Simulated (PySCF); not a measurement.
**Geometry relaxation of C2F4O (charge +1) (part 1 of 2)**

C2F4O, charge +1, multiplicity 2, computed with HF/3-21G, UHF (PySCF 2.14.0).

The atoms were displaced at random from an optimised geometry. The geometry is that of the parent species in another charge or spin state. Figures and captions count atoms from 1; the log counts them from 0 in places.

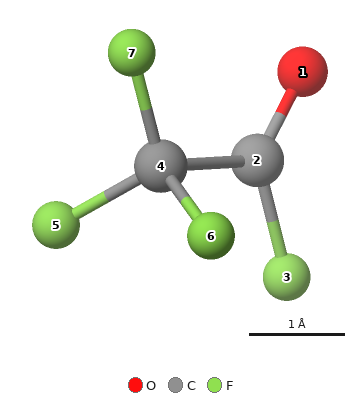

*The input geometry (ball-and-stick view, seen at a tilt; atoms are numbered from 1 in the order of the input).*

Summary

- outcome: converged
- total energy: −544.933687 hartree
- basis functions: 63
- ⟨S²⟩: 0.776
- zero-point energy: 0.026631 hartree
- wavenumbers, lowest and highest: 25 and 1619 cm⁻¹
- hardware: 1 thread of Arm Neoverse V1, 112 GiB of memory available, shared host
- wall time: 29 s
- peak memory: 0.16 GiB

Notes

Further notes kept with the run: dipole of an ion depends on the origin.

Input file (run.py)
```python
from pyscf import gto, scf, symm
from pyscf.hessian import thermo
from pyscf.geomopt.geometric_solver import kernel as optimise

system = gto.Mole()
system.atom = '''
O      1.019430    -1.401270     0.716025
C      0.087046    -0.827437     0.413383
F     -1.138642    -1.186063     0.733826
C      0.038827     0.547504    -0.330404
F     -0.677213     0.418905    -1.441438
F     -0.593505     1.450598     0.445954
F      1.233002     0.953308    -0.637862
'''
system.charge = 1
system.max_memory = 1860
system.spin = 1
system.verbose = 3
system.basis = '3-21g'
system.build()

mf = scf.UHF(system)
mf.conv_tol = 1e-10
mf = mf.newton()
converged, mol_eq = optimise(mf, maxsteps=80)
print('converged:', converged)
print(mol_eq.tostring())

mf.reset(mol_eq)
system = mol_eq
mf.kernel()
e_final = mf.e_tot
print(f'total energy: {e_final:.8f} hartree')
hess = mf.Hessian().kernel()
modes = thermo.harmonic_analysis(system, hess)
thermo.dump_normal_mode(system, modes)
symm.geom.TOLERANCE = 1e-3  # for the symmetry number
th = thermo.thermo(mf, modes['freq_au'], 298.15, 101325)
thermo.dump_thermo(system, th)
```

Command:
```bash
OMP_NUM_THREADS=1 python run.py
```

Output
```
[file] SyntaxWarning: invalid escape sequence '\W'
  S = {(paw_set(r)[0], bool(re.search(r"spin_orbit\W+true|paw_fr", str((r.get("files") or {}).get("input") or "")) or re.search("(?i)spin.orbit\W+(value\W+)?(true|yes)|value\W+spin-orbit", json.dumps(r.get("inputs"), default=str)))) for r in records}

#|     Arguments passed to driver run_optimizer():      |#
customengine              <pyscf.geomopt.geometric_solver.PySCFEngine object>
maxiter                   80
----------------------------------------------------------
Custom engine selected.
Bonds will be generated from interatomic distances less than 1.20 times sum of covalent radii
21 internal coordinates being used (instead of 21 Cartesians)
Internal coordinate system (atoms numbered from 1):
Distance 1-2
Distance 2-3
Distance 2-4
Distance 4-5
Distance 4-6
Distance 4-7
Angle 1-2-4
Angle 3-2-4
Angle 2-4-5
Angle 2-4-6
Angle 2-4-7
Angle 5-4-6
Angle 5-4-7
Angle 6-4-7
Out-of-Plane 2-1-3-4
Dihedral 1-2-4-5
Dihedral 1-2-4-6
Dihedral 1-2-4-7
Dihedral 3-2-4-5
Dihedral 3-2-4-6
Dihedral 3-2-4-7
Translation-X 1-7
Translation-Y 1-7
Translation-Z 1-7
Rotation-A 1-7
Rotation-B 1-7
Rotation-C 1-7
<class 'geometric.internal.Distance'> : 6
<class 'geometric.internal.Angle'> : 8
<class 'geometric.internal.OutOfPlane'> : 1
<class 'geometric.internal.Dihedral'> : 6
<class 'geometric.internal.TranslationX'> : 1
<class 'geometric.internal.TranslationY'> : 1
<class 'geometric.internal.TranslationZ'> : 1
<class 'geometric.internal.RotationA'> : 1
<class 'geometric.internal.RotationB'> : 1
<class 'geometric.internal.RotationC'> : 1
> ===== Optimization Info: ====
> Job type: Energy minimization
> Maximum number of optimization cycles: 80
> Initial / maximum trust radius (Angstrom): 0.100 / 0.300
> Convergence Criteria:
> Will converge when all 5 criteria are reached:
>  |Delta-E| < 1.00e-06
>  RMS-Grad  < 3.00e-04
>  Max-Grad  < 4.50e-04
>  RMS-Disp  < 1.20e-03
>  Max-Disp  < 1.80e-03
> === End Optimization Info ===

Geometry optimization cycle 1
Cartesian coordinates (Angstrom)
 Atom        New coordinates             dX        dY        dZ
   O   1.019430  -1.401270   0.716025    0.000000  0.000000  0.000000
   C   0.087046  -0.827437   0.413383    0.000000  0.000000  0.000000
   F  -1.138642  -1.186063   0.733826    0.000000  0.000000  0.000000
   C   0.038827   0.547504  -0.330404    0.000000  0.000000  0.000000
   F  -0.677213   0.418905  -1.441438    0.000000 -0.000000  0.000000
   F  -0.593505   1.450598   0.445954    0.000000  0.000000  0.000000
   F   1.233002   0.953308  -0.637862    0.000000  0.000000  0.000000

WARN: Mole.unit (angstrom) is changed to Bohr

WARN: HOMO -0.361471839078406 >= LUMO -0.361471839078406

converged SCF energy = -544.90475587577  <S^2> = 0.78033238  2S+1 = 2.0301058
--------------- SecondOrderUHF_Scanner gradients ---------------
         x                y                z
0 O    -0.1543485694     0.1007294410    -0.0488623778
1 C     0.1879850577    -0.1030341554     0.0378570607
2 F    -0.0203111322     0.0084587179     0.0010498162
3 C     0.0271546905    -0.0569652312     0.0246493977
4 F     0.0012556641     0.0197719599    -0.0069658485
5 F    -0.0141627050     0.0292166827    -0.0023780786
6 F    -0.0275730058     0.0018225850    -0.0053499697
----------------------------------------------
cycle 1: E = -544.904755876  dE = -544.905  norm(grad) = 0.30185
Step    0 : Gradient = 1.141e-01/2.177e-01 (rms/max) Energy = -544.9047558758
Hessian Eigenvalues: 2.30000e-02 2.80788e-02 5.00000e-02 ... 6.27691e-01 6.77022e-01 1.44974e+00

Geometry optimization cycle 2
Cartesian coordinates (Angstrom)
 Atom        New coordinates             dX        dY        dZ
   O   0.992504  -1.420897   0.724057   -0.026926 -0.019627  0.008032
   C   0.044380  -0.745484   0.410957   -0.042666  0.081953 -0.002426
   F  -1.112217  -1.248946   0.735340    0.026425 -0.062883  0.001514
   C   0.033003   0.626216  -0.379938   -0.005824  0.078712 -0.049534
   F  -0.704710   0.360168  -1.448146   -0.027497 -0.058737 -0.006708
   F  -0.568550   1.431604   0.482717    0.024955 -0.018994  0.036763
   F   1.284534   0.952885  -0.625504    0.051532 -0.000423  0.012358
converged SCF energy = -544.927383294239  <S^2> = 0.77592435  2S+1 = 2.0257585
--------------- SecondOrderUHF_Scanner gradients ---------------
         x                y                z
0 O    -0.0616708723     0.0286164545    -0.0146261710
1 C     0.0684410275    -0.0077699647     0.0101833361
2 F    -0.0065368998    -0.0121181362     0.0044973632
3 C     0.0019142349     0.0117751443    -0.0121027036
4 F    -0.0075980423    -0.0099374399    -0.0028403765
5 F    -0.0009269632    -0.0068147015     0.0092572937
6 F     0.0063775152    -0.0037513565     0.0056312582
----------------------------------------------
cycle 2: E = -544.927383294  dE = -0.0226274  norm(grad) = 0.102796
Step    1 : Displace = 6.809e-02/9.318e-02 (rms/max) Trust = 1.000e-01 (=) Grad = 3.885e-02/6.963e-02 (rms/max) E (change) = -544.9273832942 (-2.263e-02) Quality = 0.951
Hessian Eigenvalues: 2.30008e-02 2.86480e-02 5.00000e-02 ... 6.17174e-01 6.84240e-01 1.00503e+00

Geometry optimization cycle 3
Cartesian coordinates (Angstrom)
 Atom        New coordinates             dX        dY        dZ
   O   1.069361  -1.399750   0.710504    0.076856  0.021147 -0.013553
   C   0.019014  -0.793741   0.418686   -0.025366 -0.048257  0.007729
   F  -1.154221  -1.225476   0.734632   -0.042004  0.023470 -0.000708
   C   0.021952   0.606406  -0.361427   -0.011051 -0.019810  0.018511
   F  -0.690333   0.381961  -1.446608    0.014378  0.021793  0.001539
   F  -0.567700   1.445752   0.463528    0.000850  0.014148 -0.019190
   F   1.270871   0.940393  -0.619832   -0.013663 -0.012492  0.005672
converged SCF energy = -544.932232609445  <S^2> = 0.77675358  2S+1 = 2.026577
--------------- SecondOrderUHF_Scanner gradients ---------------
         x                y                z
0 O     0.0015151225     0.0074362113    -0.0035806689
1 C     0.0185721487    -0.0121824543     0.0034938118
2 F    -0.0187478065     0.0043018537    -0.0005423251
3 C    -0.0079303780     0.0026999821    -0.0002915337
4 F     0.0007364948    -0.0017288050     0.0017507489
5 F     0.0022524343    -0.0026599162    -0.0005973870
6 F     0.0036019840     0.0021331284    -0.0002326460
----------------------------------------------
cycle 3: E = -544.932232609  dE = -0.00484932  norm(grad) = 0.0324528
Step    2 : Displace = 4.531e-02/8.031e-02 (rms/max) Trust = 1.414e-01 (+) Grad = 1.227e-02/2.248e-02 (rms/max) E (change) = -544.9322326094 (-4.849e-03) Quality = 0.767
Hessian Eigenvalues: 2.30009e-02 2.85197e-02 5.00000e-02 ... 6.42704e-01 6.81440e-01 9.75283e-01

Geometry optimization cycle 4
Cartesian coordinates (Angstrom)
 Atom        New coordinates             dX        dY        dZ
   O   1.043310  -1.430674   0.729922   -0.026050 -0.030924  0.019417
   C   0.007864  -0.791326   0.414987   -0.011150  0.002415 -0.003699
   F  -1.113000  -1.287492   0.767028    0.041221 -0.062016  0.032396
   C   0.017287   0.615729  -0.362175   -0.004666  0.009323 -0.000748
   F  -0.681633   0.423886  -1.460904    0.008699  0.041926 -0.014296
   F  -0.568791   1.484070   0.436984   -0.001091  0.038318 -0.026544
   F   1.263907   0.941352  -0.626359   -0.006964  0.000959 -0.006527
converged SCF energy = -544.933030621241  <S^2> = 0.77594036  2S+1 = 2.0257743
--------------- SecondOrderUHF_Scanner gradients ---------------
         x                y                z
0 O    -0.0032792333    -0.0028843449     0.0031843845
1 C    -0.0004137014    -0.0036833841    -0.0029341591
2 F     0.0044033290    -0.0006536902     0.0015075777
3 C    -0.0024986500    -0.0045869894     0.0045129776
4 F     0.0034290031     0.0043543199     0.0012357884
5 F     0.0005660431     0.0032932617    -0.0038019949
6 F    -0.0022067905     0.0041608269    -0.0037045742
----------------------------------------------
cycle 4: E = -544.933030621  dE = -0.000798012  norm(grad) = 0.0146654
Step    3 : Displace = 4.336e-02/8.099e-02 (rms/max) Trust = 2.000e-01 (+) Grad = 5.543e-03/6.903e-03 (rms/max) E (change) = -544.9330306212 (-7.980e-04) Quality = 0.482
Hessian Eigenvalues: 2.30001e-02 2.88244e-02 5.00000e-02 ... 6.39238e-01 6.81417e-01 9.91159e-01

Geometry optimization cycle 5
Cartesian coordinates (Angstrom)
 Atom        New coordinates             dX        dY        dZ
   O   1.053933  -1.404429   0.711099    0.010622  0.026246 -0.018823
   C   0.005602  -0.777929   0.418572   -0.002263  0.013397  0.003584
   F  -1.120371  -1.274514   0.754015   -0.007371  0.012979 -0.013014
   C   0.016028   0.615387  -0.363169   -0.001258 -0.000342 -0.000994
   F  -0.688391   0.407069  -1.458140   -0.006757 -0.016818  0.002763
   F  -0.569541   1.474365   0.448239   -0.000750 -0.009706  0.011256
   F   1.271685   0.915596  -0.611131    0.007779 -0.025756  0.015227
converged SCF energy = -544.933640209206  <S^2> = 0.7755238  2S+1 = 2.025363
--------------- SecondOrderUHF_Scanner gradients ---------------
         x                y                z
0 O    -0.0011422021    -0.0004749619     0.0000910060
1 C     0.0017199294    -0.0014581481     0.0015478093
2 F     0.0007645962     0.0007871177    -0.0007435542
3 C    -0.0003750582     0.0025334240    -0.0015182757
4 F     0.0003161207    -0.0002670192     0.0000292359
5 F     0.0000520403    -0.0003447062     0.0003527730
6 F    -0.0013354263    -0.0007757063     0.0002410056
----------------------------------------------
cycle 5: E = -544.933640209  dE = -0.000609588  norm(grad) = 0.00474351
Step    4 : Displace = 2.158e-02/3.405e-02 (rms/max) Trust = 2.000e-01 (=) Grad = 1.793e-03/2.977e-03 (rms/max) E (change) = -544.9336402092 (-6.096e-04) Quality = 1.013
Hessian Eigenvalues: 2.30016e-02 2.94076e-02 5.00000e-02 ... 6.12372e-01 6.87156e-01 9.81835e-01

Geometry optimization cycle 6
Cartesian coordinates (Angstrom)
 Atom        New coordinates             dX        dY        dZ
   O   1.055384  -1.397189   0.707662    0.001452  0.007239 -0.003437
   C   0.001544  -0.777770   0.416538   -0.004058  0.000159 -0.002034
   F  -1.121840  -1.277954   0.757533   -0.001469 -0.003440  0.003518
   C   0.016597   0.613241  -0.362629    0.000569 -0.002146  0.000539
   F  -0.688196   0.408279  -1.458278    0.000195  0.001211 -0.000137
   F  -0.568640   1.474161   0.446953    0.000901 -0.000204 -0.001286
   F   1.274095   0.912777  -0.608295    0.002410 -0.002819  0.002837
converged SCF energy = -544.933676380859  <S^2> = 0.77561701  2S+1 = 2.025455
--------------- SecondOrderUHF_Scanner gradients ---------------
         x                y                z
0 O    -0.0001253178    -0.0001369415     0.0001209630
1 C     0.0007495935    -0.0006624938     0.0002253419
2 F    -0.0004620593     0.0001465101    -0.0000270728
3 C     0.0000834749     0.0014614498    -0.0007560813
4 F    -0.0000874523    -0.0002239665     0.0004184621
5 F     0.0000326843    -0.0005145707    -0.0001193783
6 F    -0.0001909234    -0.0000699874     0.0001377653
----------------------------------------------
cycle 6: E = -544.933676381  dE = -3.61717e-05  norm(grad) = 0.00215039
Step    5 : Displace = 4.541e-03/8.133e-03 (rms/max) Trust = 2.828e-01 (+) Grad = 8.128e-04/1.648e-03 (rms/max) E (change) = -544.9336763809 (-3.617e-05) Quality = 1.290
Hessian Eigenvalues: 2.29991e-02 3.07631e-02 5.00000e-02 ... 6.47690e-01 6.88152e-01 1.00350e+00

Geometry optimization cycle 7
Cartesian coordinates (Angstrom)
 Atom        New coordinates             dX        dY        dZ
   O   1.056595  -1.391336   0.703923    0.001211  0.005853 -0.003738
   C  -0.001700  -0.776425   0.416528   -0.003244  0.001344 -0.000010
   F  -1.120991  -1.282743   0.759974    0.000849 -0.004789  0.002442
   C   0.015195   0.611500  -0.361507   -0.001402 -0.001741  0.001122
   F  -0.687024   0.410392  -1.460068    0.001172  0.002113 -0.001790
   F  -0.567662   1.476940   0.445859    0.000979  0.002779 -0.001095
   F   1.274531   0.907218  -0.605225    0.000436 -0.005559  0.003070
converged SCF energy = -544.933686966384  <S^2> = 0.77562646  2S+1 = 2.0254643
--------------- SecondOrderUHF_Scanner gradients ---------------
         x                y                z
0 O     0.0002872989    -0.0001128438     0.0000088730
1 C    -0.0001929419     0.0001443850     0.0000800937
2 F    -0.0001890241    -0.0000969136     0.0000145343
3 C     0.0003827486     0.0000665165    -0.0001326669
4 F    -0.0000817782    -0.0000543486    -0.0001328107
5 F     0.0000325082     0.0000384600     0.0000924035
6 F    -0.0002388116     0.0000147444     0.0000695731
----------------------------------------------
cycle 7: E = -544.933686966  dE = -1.05855e-05  norm(grad) = 0.000688578
Step    6 : Displace = 4.741e-03/7.033e-03 (rms/max) Trust = 3.000e-01 (+) Grad = 2.603e-04/4.105e-04 (rms/max) E (change) = -544.9336869664 (-1.059e-05) Quality = 0.995
Hessian Eigenvalues: 2.29886e-02 3.11329e-02 5.00000e-02 ... 6.46727e-01 6.91095e-01 1.00099e+00

Geometry optimization cycle 8
Cartesian coordinates (Angstrom)
 Atom        New coordinates             dX        dY        dZ
   O   1.056474  -1.391209   0.703929   -0.000121  0.000127  0.000006
   C  -0.001590  -0.776426   0.416081    0.000109 -0.000001 -0.000447
   F  -1.120660  -1.282448   0.760172    0.000330  0.000295  0.000197
   C   0.015061   0.611434  -0.361395   -0.000134 -0.000065  0.000112
   F  -0.686968   0.410599  -1.459981    0.000056  0.000207  0.000087
   F  -0.568061   1.476805   0.445783   -0.000399 -0.000135 -0.000076
   F   1.274689   0.906791  -0.605104    0.000158 -0.000427  0.000121
converged SCF energy = -544.933687297179  <S^2> = 0.775609  2S+1 = 2.0254471
--------------- SecondOrderUHF_Scanner gradients ---------------
         x                y                z
0 O     0.0000790522    -0.0000215830     0.0000374891
1 C    -0.0001303157    -0.0000060036    -0.0000839240
2 F     0.0000161295    -0.0000012567     0.0000199686
3 C     0.0001634882     0.0000796824    -0.0000379595
4 F    -0.0000037862    -0.0000299923     0.0000211482
5 F    -0.0000436729     0.0000231579     0.0000367809
6 F    -0.0000808950    -0.0000440048     0.0000064967
----------------------------------------------
cycle 8: E = -544.933687297  dE = -3.30795e-07  norm(grad) = 0.000284677
```

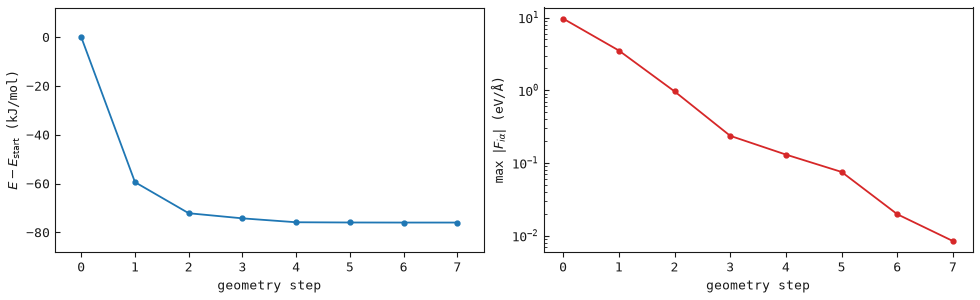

*Progress of the relaxation, step by step (steps are counted from 0).*
